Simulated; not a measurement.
# What TaRu (Pm-3m) distorts into

Which phase does TaRu (Pm-3m) fall into along its unstable mode, and how much energy does it gain?

Calculated with an electronic-structure code; DFT PBEsol, scalar-relativistic, plane waves, PAW; PAW set soft_1.

## Step 1: The structure

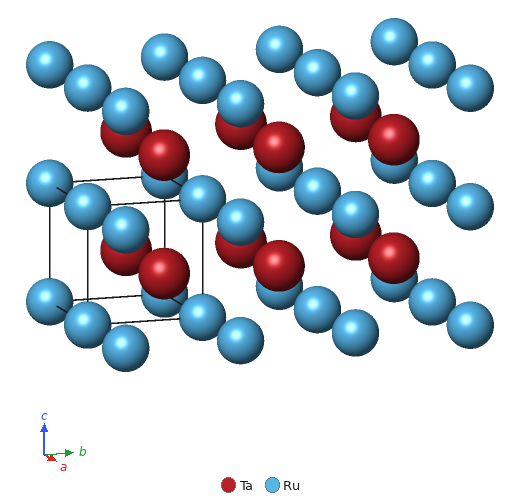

The starting structure, seen slightly off an axis (tantalum red, ruthenium blue). 2×3×2 cells are drawn. Some periodic images of atoms are drawn too.

## Step 2: Response at finite wavevector

The cell comes from relaxations at this level that are not shown. Stability and thermal properties need the whole zone. Linear response on a 4×4×4 q mesh gives force constants as far as a supercell of that size would.

Contents of input.yaml:

```yaml
crystal:
  lattice:
    - [3.1394054961, 0.0, 0.0]
    - [0.0, 3.1394054961, 0.0]
    - [0.0, 0.0, 3.1394054961]
  atoms:
    - { symbol: Ta, position: [0.5, 0.5, 0.5] }
    - { symbol: Ru, position: [0.0, 0.0, 0.0] }
kpoints:
  mp_grid: { grid: [16, 16, 16] }
hamiltonian:
  xc: pbesol
  pseudopotentials: { kind: paw, paw: { folder: soft_1 }, xc_functional: pbe }
scf:
  occupations: { method: methfessel_paxton, width: 0.2 }
output:
  eigenvalues: true
phonons:
  method: dfpt
  qmesh: [4, 4, 4]
  temperatures: { t_max: 1000, t_step: 50 }
  qpath:
    path:
      - [[0.0, 0.0, 0.0], [0.0, 0.5, 0.0], [0.5, 0.5, 0.0], [0.0, 0.0, 0.0], [0.5, 0.5, 0.5], [0.0, 0.5, 0.0]]
      - [[0.5, 0.5, 0.5], [0.5, 0.5, 0.0]]
    npoints: 10
```

Run with:

```console
dft run input.yaml --threads 4 --pin off --max-ram 10240MiB --backend cpu --events-out ev --progress --plain --runs-dir out
```

Numbers of over 12 decimals in the logs are rounded to 6 here.

The log of the run:

```text
Engine: dft, x86_64-unknown-linux-gnu
Pseudopotentials: kind: paw
Pseudopotential: Ta, paw, valence charge 13, recommended cutoff 420 eV (normal), soft_1/Ta.paw
Pseudopotential: Ru, paw, valence charge 16, recommended cutoff 420 eV (normal), soft_1/Ru.paw
Functional definition: PBEsol
  exchange = pbesol_x
  correlation = pbesol_c
Crystal: 2 atoms, lattice volume = 30.942 Å³
Basis set: ecut = 420 eV, 619 PW (Γ), exchange–correlation on 48×48×48 points (8 copies of the dense FFT grid, shifted against one another)
Bands: 19, of which v1, the nominal top of the filled ones, is band 15 counted from 1 (14 counted from 0)
Symmetry: 48 space group operations
k-points: 165 of 4096
Non-local potential: Ta, projectors of the file, l = 0: 3, l = 1: 2, l = 2: 2, l = 3: 1
Non-local potential: Ru, projectors of the file, l = 0: 3, l = 1: 2, l = 2: 2, l = 3: 1
PAW form: soft (Blöchl's): semilocal exchange-correlation on the pseudo side does not see the compensation charge
PAW frozen core: Ta, regenerated for the run's functional, and the local potential with it (the file was generated under x = pbe(κ = 0.804, μ = 0.219515), c = pbe(β = 0.066725))
PAW frozen core: Ru, regenerated for the run's functional, and the local potential with it (the file was generated under x = pbe(κ = 0.804, μ = 0.219515), c = pbe(β = 0.066725))
PAW one-centre angular grid: Ta, 590 points (default); XC on 64 Gauss nodes
PAW one-centre angular grid: Ru, 590 points (default); XC on 64 Gauss nodes
Initial density: superposition of atomic densities (chi_scale 0.1, normalization cell, long waves kept (reshape's long-wave potential 0.00 eV rms))
Initial wavefunctions: pseudopotential atomic-orbital guess
Functional: x = pbesol(κ = 0.804, μ = 0.123457), c = pbesol(β = 0.046)
SCF iter   1: F=—  HF=-15628.689184 eV  |F-HF|=—  |Δ(HF+E_count)|=         —  Δρ=2.46e-1  dr2=3.05e1  ethr=3.10e-3  ⟨swp⟩=4.8  Hψ=12170  notcnv=0
preconditioner: auto → none  [metal: Δε(μ)=0.057 eV  Ē_g=5.853 eV  σ=0.200 eV  W_gap=0.23  n_scr=6 (ndim 8)  ℏωp=24.1 eV  f_vac=0.000  D(μ)=1.43/eV (n_scr^D=18)  sad-step TF]
SCF iter   2: F=—  HF=-15626.445077 eV  |F-HF|=—  |Δ(HF+E_count)|=    2.24e0  S|Δr|=    0.00e0  Δρ=1.72e-1  dr2=1.61e1  ethr=3.10e-3  ⟨swp⟩=2.1  Hψ=6589  notcnv=0  defer=37
SCF iter   3: F=—  HF=-15624.479757 eV  |F-HF|=—  |Δ(HF+E_count)|=    1.97e0  S|Δr|=    0.00e0  Δρ=2.34e-2  dr2=4.53e-2  ethr=3.10e-3  ⟨swp⟩=2.9  Hψ=6420  notcnv=0  defer=36
SCF iter   4: F=—  HF=-15624.474457 eV  |F-HF|=—  |Δ(HF+E_count)|=   5.30e-3  S|Δr|=    0.00e0  Δρ=4.07e-3  dr2=7.87e-3  ethr=1.56e-4  ⟨swp⟩=1.6  Hψ=4844  notcnv=0  defer=1
SCF iter   5: F=—  HF=-15624.473752 eV  |F-HF|=—  |Δ(HF+E_count)|=   7.05e-4  S|Δr|=    0.00e0  Δρ=1.00e-3  dr2=5.45e-4  ethr=2.72e-5  ⟨swp⟩=1.1  Hψ=3161  notcnv=0  defer=1
SCF iter   6: F=—  HF=-15624.473698 eV  |F-HF|=—  |Δ(HF+E_count)|=   5.38e-5  S|Δr|=    0.00e0  Δρ=1.58e-4  dr2=1.45e-5  ethr=1.88e-6  ⟨swp⟩=1.0  Hψ=3140  notcnv=0  defer=1
SCF iter   7: F=—  HF=-15624.473698 eV  |F-HF|=—  |Δ(HF+E_count)|=   9.53e-8  S|Δr|=    0.00e0  Δρ=1.15e-5  dr2=4.25e-8  ethr=5.01e-8  ⟨swp⟩=2.0  Hψ=3743  notcnv=0  defer=1
SCF iter   8: F=—  HF=-15624.473697 eV  |F-HF|=—  |Δ(HF+E_count)|=   1.48e-6  S|Δr|=    0.00e0  Δρ=2.97e-6  dr2=3.30e-9  ethr=1.47e-10  ⟨swp⟩=2.2  Hψ=5468  notcnv=0  defer=1
SCF iter   9: F=—  HF=-15624.473697 eV  |F-HF|=—  |Δ(HF+E_count)|=  3.93e-10  S|Δr|=    0.00e0  Δρ=2.78e-7  dr2=1.40e-11  ethr=1.14e-11  ⟨swp⟩=2.2  Hψ=4079  notcnv=0  defer=1
SCF iter  10: F=-15624.473697 eV  HF=-15624.473697 eV  |F-HF|=1.82e-12  |Δ(HF+E_count)|=  3.64e-12  S|Δr|=    0.00e0  Δρ=3.94e-8  dr2=3.39e-13  ethr=1.00e-12  ⟨swp⟩=4.9  Hψ=11904  notcnv=0
SCF 1 converged in 10 iterations: F = -15624.473697 eV  dr2 = 3.39e-13
  greatest PAW one-centre occupation: 1.000 electrons in one spin orbital (limit 2), on the Ru atom at site 1 (counted from 0), in its partial waves of l = 0
phonons: the bands overlap, so this run is a metal and interpolates without the dipole-dipole term. If the crystal is really an insulator or semiconductor, its LO-TO splitting is missing
NSCF: frozen V_eff on 165 k-points
NSCF: frozen V_eff on 405 k-points
DFPT response loops at q = (0, 0, 0) (fractional): preconditioner auto → Kerker (q_TF=auto, 2.699 Å⁻¹) (partly filled bands, converged f_vac=0.000); β = 1.00, the filter's whole step (`scf.mixing.beta` (0.50) is not read by the response loops under this deck's `scf.mixing.preconditioner`; to damp them name `kerker` or `kerker_dos`, under which they read `scf.mixing.beta`, and type it under 1.00, their step now; both keys bind the ground state too); Broyden in place of MSR1
NSCF: frozen V_eff on 2592 k-points
DFPT response loops at q = (0, 0, 0.25) (fractional): mixed as the last ones told, above
NSCF: frozen V_eff on 1458 k-points
DFPT response loops at q = (0, 0, -0.5) (fractional): mixed as the last ones told, above
NSCF: frozen V_eff on 4608 k-points
DFPT response loops at q = (0, 0.25, 0.25) (fractional): mixed as the last ones told, above
NSCF: frozen V_eff on 2592 k-points
DFPT response loops at q = (0, 0.25, -0.5) (fractional): mixed as the last ones told, above
NSCF: frozen V_eff on 1458 k-points
DFPT response loops at q = (0, -0.5, -0.5) (fractional): mixed as the last ones told, above
NSCF: frozen V_eff on 4352 k-points
DFPT response loops at q = (0.25, 0.25, 0.25) (fractional): mixed as the last ones told, above
NSCF: frozen V_eff on 4608 k-points
DFPT response loops at q = (0.25, 0.25, -0.5) (fractional): mixed as the last ones told, above
NSCF: frozen V_eff on 2592 k-points
DFPT response loops at q = (0.25, -0.5, -0.5) (fractional): mixed as the last ones told, above
NSCF: frozen V_eff on 810 k-points
DFPT response loops at q = (-0.5, -0.5, -0.5) (fractional): mixed as the last ones told, above
SCF converged after 10 iterations
Stability not checked: this state was not tested for a lower state beside it, because cold or Methfessel-Paxton smearing, or corrected tetrahedra, fill the levels in a way that the test cannot read (fill_not_monotonic; see scf.lower_state_search)
Free energy (F): -15624.473697 eV
Harris-Foulkes:  -15624.473697 eV  (|F-HF|=1.82e-12)
Internal energy: -15624.469715 eV  (E = F + TS)
E sigma→0 (E₀):  -15624.472701 eV
Entropy (-TS):   -0.003981 eV (-1.991 meV/atom)
Fermi energy:    21.914253 eV
--- Per-component energies (eV) ---
  E_band       = -165.584397
  E_kinetic    = 853.676630
  E_local      = -1904.993895  (includes V_loc(G=0)·N_el)
  E_nonlocal   = 407.572890
  E_hartree    = 659.760567
  E_xc         = -488.300113
  E_vxc        = -448.493413  (∫ρ·V_xc dr)
  E_paw        = -11622.107366  (= ΣΔE_a)
  E_vpaw       = -392.868466  (= ΣTr[D̂ρ^β])
  E_aug_tail   = 0.000722  (compensation charges beyond the density's cutoff)
  E_ewald      = -3530.546160
  E_core_change = 0.467009  (= ΣΔE_core)
  E_smearing   = -0.003981  (= −TS)
  E_closure    = 0.000000  (closes the sum)
  Σ components = -15624.473697   (vs F -15624.473697, Δ=0.00e0)
--- Band table (eV; the first three rows and the last of 165) ---
  k-point 0: bands = [... 11 lower, 19.4169, 19.4169, 19.4169, 22.9257, 22.9257, 26.1509, 26.1509, 26.1509]
  k-point 1: bands = [... 11 lower, 19.4084, 19.4084, 19.4468, 22.8167, 22.9643, 25.8155, 25.8155, 26.0854]
  k-point 2: bands = [... 11 lower, 19.3871, 19.3871, 19.5345, 22.5050, 23.0718, 25.0803, 25.0803, 25.8976]
  k-point 164: bands = [... 11 lower, 18.8057, 18.8057, 18.8057, 21.6121, 21.6121, 26.3625, 26.3625, 29.0949]
--- Phonons (Γ-DFPT): 2 representative perturbations + reference (Σ response iterations 6) ---
  ASR residual: 1.867e-5 → 0.000e0 eV/Å²; symmetrization residual: 1.605e-5 eV/Å²
  ASR residual per site (eV/Å²): 1.87e-5 4.22e-6
  Γ frequencies (cm⁻¹): 0.00 0.00 0.00 143.37 143.37 143.37
--- Phonons (arbitrary-q DFPT): 10 irreducible q on the 4×4×4 mesh ---
  q = [0.0000, 0.0000, 0.0000] (star 1, of the zone-centre solve; hermiticity 6.55e-6, symmetrization 4.71e-13): -0.00 0.00 0.00 143.37 143.37 143.37
  q = [0.0000, 0.0000, 0.2500] (star 6, 4 solved perturbations in 4032 linear systems a pass and spin channel, the states on 1296 of 4096 k-point pairs; hermiticity 3.78e-6, symmetrization 5.63e-14): 57.08 57.08 85.22 114.61 134.10 134.10
  q = [0.0000, 0.0000, -0.5000] (star 3, 4 solved perturbations in 2268 linear systems a pass and spin channel, the states on 729 of 4096 k-point pairs; hermiticity 5.76e-14, symmetrization 1.91e-13): -50.83 -50.83 103.40 103.40 110.48 123.33
  q = [0.0000, 0.2500, 0.2500] (star 12, 4 solved perturbations in 7056 linear systems a pass and spin channel, the states on 2304 of 4096 k-point pairs; hermiticity 4.87e-6, symmetrization 2.05e-13): -104.90 -54.57 72.07 112.83 140.36 164.28
  q = [0.0000, 0.2500, -0.5000] (star 12, 6 solved perturbations on 1296 of 4096 k-point pairs; hermiticity 1.18e-6, symmetrization 1.30e-14): -120.28 -68.45 -25.48 104.64 167.66 173.82
  q = [0.0000, -0.5000, -0.5000] (star 3, 4 solved perturbations in 2268 linear systems a pass and spin channel, the states on 729 of 4096 k-point pairs; hermiticity 1.44e-6, symmetrization 2.97e-13): -105.61 -105.61 -28.85 99.74 172.60 172.60
  q = [0.2500, 0.2500, 0.2500] (star 8, 2 solved perturbations on 2176 of 4096 k-point pairs; hermiticity 3.80e-7, symmetrization 2.71e-13): -142.44 -52.36 -52.36 146.52 146.52 147.25
  q = [0.2500, 0.2500, -0.5000] (star 12, 4 solved perturbations in 7056 linear systems a pass and spin channel, the states on 2304 of 4096 k-point pairs; hermiticity 2.11e-6, symmetrization 6.83e-13): -107.91 -37.73 25.05 123.08 156.91 167.80
  q = [0.2500, -0.5000, -0.5000] (star 6, 4 solved perturbations in 4032 linear systems a pass and spin channel, the states on 1296 of 4096 k-point pairs; hermiticity 9.76e-7, symmetrization 1.39e-13): -45.14 -43.58 -43.58 115.27 156.74 156.74
  q = [-0.5000, -0.5000, -0.5000] (star 1, 2 solved perturbations on 405 of 4096 k-point pairs; hermiticity 6.75e-14, symmetrization 1.60e-12): 72.22 72.22 72.22 121.26 121.26 121.26
  sum rule: each row above includes the acoustic sum rule's correction from the zone centre's row sums; it moved no ω² by more than (0.17 cm⁻¹)²
  mesh force constants: q→R imaginary residual 3.83e-18; ASR residual 1.867e-5 → 0.000e0 eV/Å²; symmetrization residual 5.329e-15 eV/Å²
  interpolated dispersion: 62 rows × 6 modes
  density of states and harmonic sums: on the 20×20×20 q-mesh, interpolated from the force constants of a 4×4×4 supercell (no non-analytic term)
  largest difference from the sums on the solved wave vectors: F 4.78e-2 eV, S 5.66e-5 and C_V 1.33e-5 eV/K
  zero-point energy: 0.028750 eV/cell   skipped modes (ω ≤ 0): 579, of them read as no rigid motion or as one in doubt: 576 (2.147e0 modes/cell left out, lowest -142.44 cm⁻¹)   left out of the sums: 3.58e-1 of the cell's modes: C_V's classical limit lies that fraction below 3 k_B per atom; for a crystal, a wire or a layer, F and S can be off by more, and a phonons.interpolated_qmesh denser along its periods is the remedy for the sampling
```

Wall time 6.4 min (4 threads of Intel Xeon Platinum 8488C (Sapphire Rapids), shared host); peak memory 3.4 GiB; 24 min of CPU time.

The column dr2 measures how far the density is from self-consistency, as an energy; F and HF (Harris–Foulkes) agree once it is small.

This step gave:

```
volume per atom                                         : 15.47 Å³
gap on the k-mesh                                       : 0 eV
sum-rule residual before enforcement                    : 1.87e-5 eV/Å²
lowest frequency on the path                            : -142.4 cm⁻¹
point group                                             : m-3m
highest frequency on the path or at a solved wavevector : 175.2 cm⁻¹
highest optical mode at the zone centre (no LO-TO term) : 143.4 cm⁻¹
lowest optical zone-centre mode                         : 143.4 cm⁻¹
lowest mode on the q mesh (acoustic modes at Γ apart)   : -142.4 cm⁻¹
```

Frequencies (cm⁻¹) solved at each irreducible wavevector; negative means imaginary. Frequencies by wavevector, by row:

| q in reciprocal lattice units | star | mode 1 | mode 2 | mode 3 | mode 4 | mode 5 | mode 6 |
| --- | --- | --- | --- | --- | --- | --- | --- |
| 0 0 0 | 1 | 0 | 0 | 0 | 143.4 | 143.4 | 143.4 |
| 0 0 0.25 | 6 | 57.1 | 57.1 | 85.2 | 114.6 | 134.1 | 134.1 |
| 0 0 -0.5 | 3 | -50.8 | -50.8 | 103.4 | 103.4 | 110.5 | 123.3 |
| 0 0.25 0.25 | 12 | -104.9 | -54.6 | 72.1 | 112.8 | 140.4 | 164.3 |
| 0 0.25 -0.5 | 12 | -120.3 | -68.5 | -25.5 | 104.6 | 167.7 | 173.8 |
| 0 -0.5 -0.5 | 3 | -105.6 | -105.6 | -28.9 | 99.7 | 172.6 | 172.6 |
| 0.25 0.25 0.25 | 8 | -142.4 | -52.4 | -52.4 | 146.5 | 146.5 | 147.2 |
| 0.25 0.25 -0.5 | 12 | -107.9 | -37.7 | 25.1 | 123.1 | 156.9 | 167.8 |
| 0.25 -0.5 -0.5 | 6 | -45.1 | -43.6 | -43.6 | 115.3 | 156.7 | 156.7 |
| -0.5 -0.5 -0.5 | 1 | 72.2 | 72.2 | 72.2 | 121.3 | 121.3 | 121.3 |

Interpolated from a 4×4×4 q mesh. Phonon branches along the path, in cm⁻¹:

| point | branch 1 | branch 2 | branch 3 | branch 4 | branch 5 | branch 6 |
| --- | --- | --- | --- | --- | --- | --- |
| Γ | 0 | 0 | 0 | 143 | 143 | 143 |
| X | -51 | -51 | 103 | 103 | 110 | 123 |
| M | -106 | -106 | -29 | 100 | 173 | 173 |
| Γ | 0 | 0 | 0 | 143 | 143 | 143 |
| R | 72 | 72 | 72 | 121 | 121 | 121 |
| X | -51 | -51 | 103 | 103 | 110 | 123 |
| jump to R | 72 | 72 | 72 | 121 | 121 | 121 |
| M | -106 | -106 | -29 | 100 | 173 | 173 |

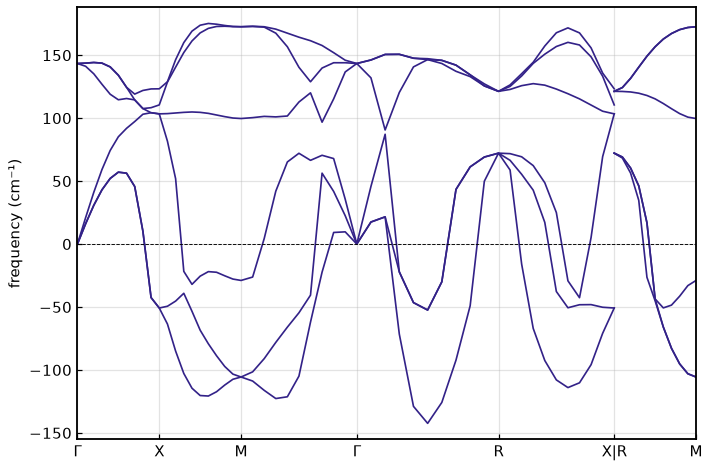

Phonon branches along the path.

Symmetry leaves 10 wavevectors to solve. The lowest mode among them, the acoustic zeros apart, lies at q = (0.25, 0.25, 0.25) and is imaginary, 142.4i cm⁻¹, so the energy falls along it.

## Step 3: The mode frozen in, largest atomic shift 0 Å

The mode followed lies at q = (0.25, 0.25, 0.25) with frequency 142.4i cm⁻¹, the softest among the wavevectors solved. At small amplitude the distorted cell has space group no. 166 by a symmetry search on the positions. The undistorted cell that holds it gives the zero of energy on the same k mesh.

System of this step: TaRu. Symmetry: Pm-3m, No. 221, cubic system. Conventional cell: a = 3.139 Å, b = 3.139 Å, c = 3.139 Å, α = 90.00°, β = 90.00°, γ = 90.00°. Nearest to Ta lie 8 Ru at 2.72 Å. Ru has 8 Ta at 2.72 Å nearest. Farther neighbours are not listed.

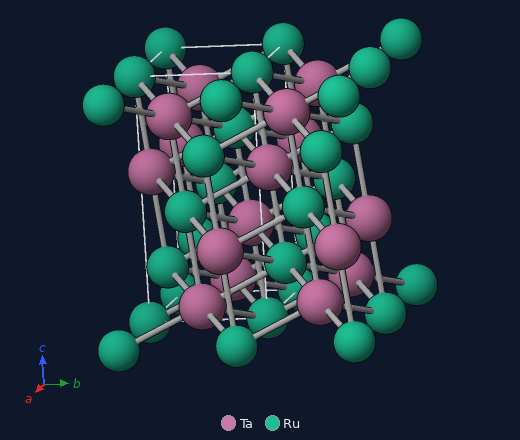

The cell of this step (tantalum pink, ruthenium teal). Bonds to atoms that aren't drawn are left out. 2×2×1 cells are drawn. Some periodic images of atoms are drawn too.

Contents of input.yaml:

```yaml
crystal:
  lattice:
    - [-3.1394054961, 0.0, 3.1394054961]
    - [-3.1394054961, 3.1394054961, 0.0]
    - [-6.2788109923, -3.1394054961, -3.1394054961]
  atoms:
    - { symbol: Ta, position: [0.875, 0.875, 0.375] }
    - { symbol: Ta, position: [0.625, 0.625, 0.125] }
    - { symbol: Ta, position: [0.375, 0.375, 0.875] }
    - { symbol: Ta, position: [0.125, 0.125, 0.625] }
    - { symbol: Ru, position: [0.25, 0.25, 0.25] }
    - { symbol: Ru, position: [0.0, 0.0, 1.0] }
    - { symbol: Ru, position: [0.75, 0.75, 0.75] }
    - { symbol: Ru, position: [0.5, 0.5, 0.5] }
kpoints:
  mp_grid: { grid: [10, 10, 10] }
hamiltonian:
  xc: pbesol
  pseudopotentials: { kind: paw, paw: { folder: soft_1 }, xc_functional: pbe }
scf:
  occupations: { method: methfessel_paxton, width: 0.2 }
output:
  forces: true
  stress: true
  eigenvalues: true
```

The log of the run:

```text
[...]
Crystal: 8 atoms, lattice volume = 123.766 Å³
Basis set: ecut = 420 eV, 2437 PW (Γ), exchange–correlation on 60×60×108 points (8 copies of the dense FFT grid, shifted against one another)
Bands: 70, of which v1, the nominal top of the filled ones, is band 58 counted from 1 (57 counted from 0)
Symmetry: 48 space group operations
[...]
k-points: 116 of 1000
[...]
k-point 0: bands = [... 54 lower, 19.4154, 19.4160, 21.6101, 21.6101, 22.9135, 22.9135, 22.9135, 22.9135, ... 8 higher]
  k-point 1: bands = [... 54 lower, 19.4011, 19.4502, 21.6307, 21.6307, 22.8409, 22.8409, 22.8823, 22.8823, ... 8 higher]
  k-point 2: bands = [... 54 lower, 19.3576, 19.5495, 21.6922, 21.6922, 22.6807, 22.6807, 22.8074, 22.8074, ... 8 higher]
  k-point 115: bands = [... 54 lower, 19.8862, 19.8862, 21.5467, 21.5467, 21.9736, 21.9736, 22.1607, 22.1607, ... 8 higher]
[key lines of the parts left out:]
SCF converged after 9 iterations
Free energy (F): -62497.896323 eV
Fermi energy:    21.912108 eV
P = ⅓ Tr σ = 0.0198 GPa (0.198 kbar)
```

Run time: 12 s. Hardware: 4 threads; peak memory 1 GiB; 46 s of CPU time.

This step gave:

- pressure: 0.01981 GPa
- energy from the undistorted cell: 0 meV/atom

The run ends at a pressure of 0.02 GPa.

## Step 4: The mode frozen in, largest atomic shift 0.14 Å

The atoms are moved along the unstable eigenvector, the largest shift by 0.14 Å, with the cell fixed.

Contents of input.yaml:

```yaml
crystal:
  lattice:
    - [-3.1394054961, 0.0, 3.1394054961]
    - [-3.1394054961, 3.1394054961, 0.0]
    - [-6.2788109923, -3.1394054961, -3.1394054961]
  atoms:
    - { symbol: Ta, position: [0.879155986, 0.879155986, 0.3625320419] }
    - { symbol: Ta, position: [0.625, 0.625, 0.125] }
    - { symbol: Ta, position: [0.370844014, 0.370844014, 0.8874679581] }
    - { symbol: Ta, position: [0.125, 0.125, 0.625] }
    - { symbol: Ru, position: [0.2435633484, 0.2435633484, 0.2693099548] }
    - { symbol: Ru, position: [0.0064366516, 0.0064366516, 0.9806900452] }
    - { symbol: Ru, position: [0.7564366516, 0.7564366516, 0.7306900452] }
    - { symbol: Ru, position: [0.4935633484, 0.4935633484, 0.5193099548] }
kpoints:
  mp_grid: { grid: [10, 10, 10] }
hamiltonian:
  xc: pbesol
  pseudopotentials: { kind: paw, paw: { folder: soft_1 }, xc_functional: pbe }
scf:
  occupations: { method: methfessel_paxton, width: 0.2 }
output:
  forces: true
  stress: true
  eigenvalues: true
  write_density: true
  write_potential: true
  elf: true
  volumetric_format: npy
```

The log of the run:

```text
[...]
Crystal: 8 atoms, lattice volume = 123.766 Å³
Basis set: ecut = 420 eV, 2437 PW (Γ), exchange–correlation on 60×60×108 points (8 copies of the dense FFT grid, shifted against one another)
Bands: 70, of which v1, the nominal top of the filled ones, is band 58 counted from 1 (57 counted from 0)
Symmetry: 12 space group operations
[...]
k-points: 116 of 1000
[...]
k-point 0: bands = [... 54 lower, 19.5415, 19.5707, 21.4806, 21.4806, 22.6051, 22.6051, 22.7499, 22.7499, ... 8 higher]
  k-point 1: bands = [... 54 lower, 19.5292, 19.6200, 21.4969, 21.4969, 22.5486, 22.5486, 22.7334, 22.7334, ... 8 higher]
  k-point 2: bands = [... 54 lower, 19.4919, 19.7683, 21.5427, 21.5427, 22.4302, 22.4302, 22.6837, 22.6837, ... 8 higher]
  k-point 115: bands = [... 54 lower, 19.8544, 19.9465, 21.2487, 21.6061, 21.7126, 21.7614, 22.2196, 22.4746, ... 8 higher]
[key lines of the parts left out:]
SCF converged after 9 iterations
Free energy (F): -62498.028696 eV
Fermi energy:    21.699928 eV
P = ⅓ Tr σ = 0.9659 GPa (9.659 kbar)
```

Run time: 14 s. Hardware: 4 threads; peak memory 1.1 GiB.

Numbers from this step:

```
pressure                         : 0.9659 GPa
energy from the undistorted cell : -16.84 meV/atom
```

The energy, extrapolated to zero smearing, is -16.84 meV/atom against the undistorted cell.

The run ends at a pressure of 0.97 GPa, with forces up to 0.89 eV/Å.

(Continued in part 2 of 3.)

[Logs are printed without paths, hosts, clocks, repeated set-up lines and the standing remarks that a program may print on its own settings, such as how far it seeks lower states.]

[Hosts, paths, dates, database ids (printed as entryN), source tags and the programs' standing remarks are cut or masked in the printed files.]
